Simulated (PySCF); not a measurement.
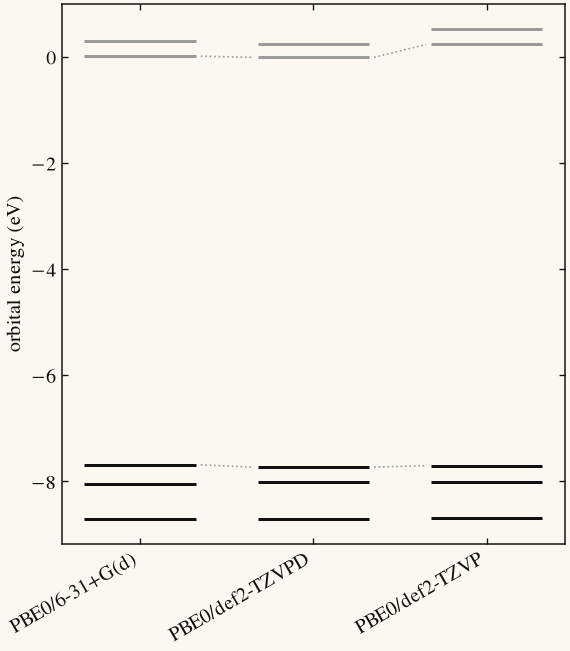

Frontier orbital energies of C₂H₁₀OSi₂, SMILES COC[SiH2][SiH3] at one geometry, PySCF 2.14.0, at a PBE0-D3(BJ)/def2-SVP geometry (no frequency check). Empty levels are grey, levels within 0.1 eV stand side by side; all columns show the same few orbitals around the gap. Dotted lines join the HOMOs and the LUMOs.

How do the frontier levels move from column to column?

The separation grows from 7.70 eV (PBE0/6-31+G(d)) to 7.93 eV (PBE0/def2-TZVP).

```csv
level,HOMO (eV),LUMO (eV),separation (eV)
PBE0/6-31+G(d),−7.69,0.01,7.70
PBE0/def2-TZVPD,−7.73,−0.01,7.72
PBE0/def2-TZVP,−7.70,0.23,7.93
```

Caveats, for all or some of the runs: empty levels above zero depend strongly on the basis; one conformer of a flexible molecule.

Wall times with 15 atoms in the input: TDDFT PBE0/6-31+G*, 19 s; TDDFT PBE0/def2-TZVP, 36 s; TDDFT PBE0/def2-TZVPD, 63 s. They ran on one thread of Intel Xeon Platinum 8488C. Each time covers all that its run computed. The hosts were shared, so the times are rough.
